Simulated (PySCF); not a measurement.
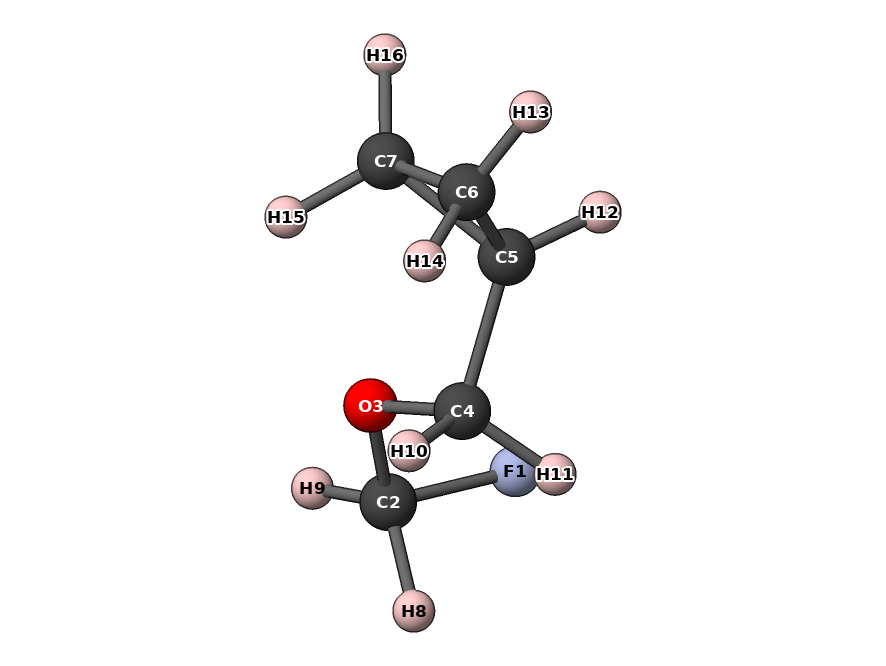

The questions are on isotropic NMR shieldings of the H atoms. Geometry: a frame of a GFN2-xTB molecular-dynamics simulation, not a minimum. Method: GIAO PBE0/pcSseg-1 NMR shielding, non-relativistic, gas phase (PySCF 2.14.0).

**Which H atom is the most shielded (lowest chemical shift)?**

H13 (30.91 ppm).

**Which H atom is the least shielded (highest chemical shift)?**

H8 (25.09 ppm).

**How wide is the range of H shifts?**

5.82 ppm.

List the isotropic NMR shieldings of the H atoms.

```csv
atom,σ (ppm)
H8,25.09
H9,26.66
H10,28.26
H11,26.53
H12,29.45
H13,30.91
H14,30.32
H15,29.47
H16,29.16
```

Cost: the PBE0/pcSseg-1 NMR shielding run behind this (16 atoms in its input) took 44 s of wall time on one thread (processor not recorded).
